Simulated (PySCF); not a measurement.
# Frequency calculation, with input and output: BH$_{2}$Br

System: BH$_{2}$Br.
Method: RKS PBE0-D4/def2-TZVP, density fitting (PySCF 2.14.0).

The geometry comes from this level: PBE0-D4/def2-TZVP.

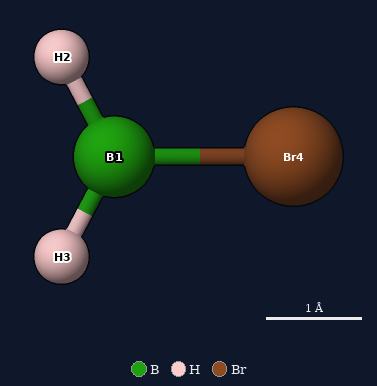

Fig. 1: The input geometry (ball-and-stick view, seen on its broad side; atoms are numbered from 1 in the order of the input). Bond lengths as drawn: B–Br 1.89 Å and B–H 1.19 Å.

Input
```python
import json, numpy as np
from pyscf import gto, scf, dft, mp, cc
EV, BOHR = 27.211386245988, 0.529177210903
mol = gto.M(atom="""
B -0.508276 0.247508 -0.584205
H -0.018328 -0.314829 -1.509681
H -0.383555 1.408564 -0.362576
Br -1.555811 -0.772601 0.614862
""", basis="def2-tzvp", charge=0, spin=0, max_memory=8670, verbose=0)
def mean_field(mol, dm=None):
    mf = dft.RKS(mol, xc="pbe0").density_fit()
    mf.conv_tol = 1e-9; mf.grids.level = 4
    mf.kernel(dm0=dm)
    if not mf.converged: mf = mf.newton().run(mf.mo_coeff, mf.mo_occ)
    assert mf.converged
    return mf
def d4(mol):
    from pyscf.dispersion.dftd4 import DFTD4Dispersion
    real = gto.M(atom=[(mol.atom_pure_symbol(i), mol.atom_coord(i)) for i in range(4)], unit='B', charge=mol.charge, spin=None, basis='def2-svp', verbose=0)
    r = DFTD4Dispersion(real, xc="pbe0", atm=True).get_dispersion(grad=True); return r["energy"], r["gradient"]
def energy_and_gradient(mol, dm=None):
    mf = mean_field(mol, dm); e, g = d4(mol)
    return mf, (mf.e_tot + e) * EV, (mf.nuc_grad_method().kernel()[:4] + g) * EV / BOHR
out = {}
from pyscf.hessian import thermo
mf = mean_field(mol); n = mol.natm; h = mf.Hessian().kernel(); x0 = mol.atom_coords()
for i in range(n):
    for a in range(3):
        g = []
        for s in (1, -1):
            x = x0.copy(); x[i, a] += s * 0.005; g.append(d4(mol.set_geom_(x, unit='B', inplace=False))[1])
        h[i, :, a, :] += (g[0] - g[1]) / 0.01
for i in range(n): h[i, i] -= h[i].sum(0)  # translational sum rule: the analytic Hessian lacks the grid's response
w = thermo.harmonic_analysis(mol, h, imaginary_freq=False)['freq_wavenumber']; r = w[w > 0] * 1.239842e-4; T = [298.15, 498.15, 698.15, 898.15]
print("Vibrations: " + " ".join(f"{a:.2f}" for a in w) + f" cm⁻¹, zero-point energy {r.sum() / 2:.6f} eV")
A = [r.sum() / 2 + 8.617333e-5 * t * np.log(1 - np.exp(-r / 8.617333e-5 / t)).sum() for t in T]
out.update(energy=(mf.e_tot + d4(mol)[0]) * EV, converged=True, hessian=(h.transpose(0, 2, 1, 3).reshape(3 * n, -1) * EV / BOHR**2).round(5).tolist(), temperatures=T, free_energy=A)
out['s2'] = mf.spin_square()[0]; out['nelec'] = mol.nelec
print(f"Total energy {out['energy']:.6f} eV, <S^2> {out['s2']:.4f}")
json.dump(out, open("out.json", "w"), default=float)
```

Hardware: 4 threads of Arm Neoverse V2, 23 GiB of memory available, shared host.

Launch command:
```bash
OMP_NUM_THREADS=4 python run.py
```

What the program printed
```
Vibrations: 703.12 813.26 965.57 1191.75 2621.15 2742.87 cm⁻¹, zero-point energy 0.560268 eV
Total energy -70746.505358 eV, <S^2> 0.0000
```

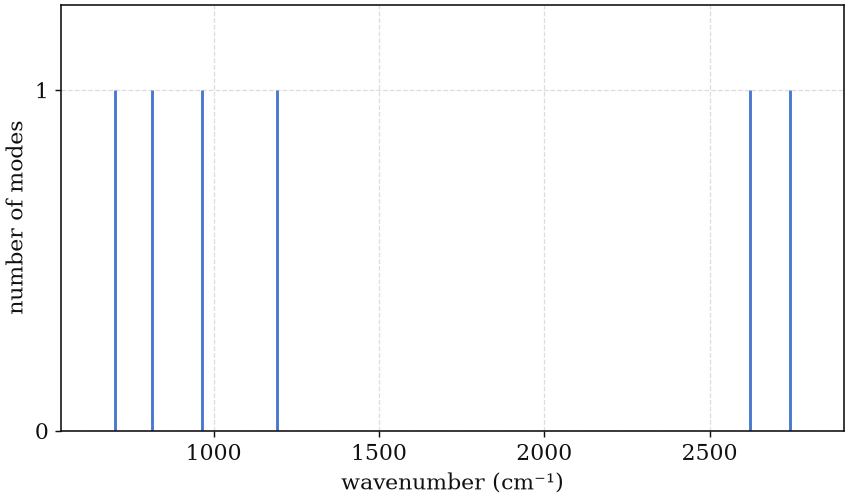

Fig. 2: Harmonic vibrational wavenumbers from the force constants; neighbouring modes closer than 9 cm⁻¹ are counted in one stick. 6 modes from 703 to 2743 cm⁻¹, none imaginary.

Summary

| quantity | value |
| --- | --- |
| outcome | converged |
| total energy | −70746.5054 eV |
| wall time | 22 s (CPU time 77 s) |
| peak memory | 1.2 GiB |
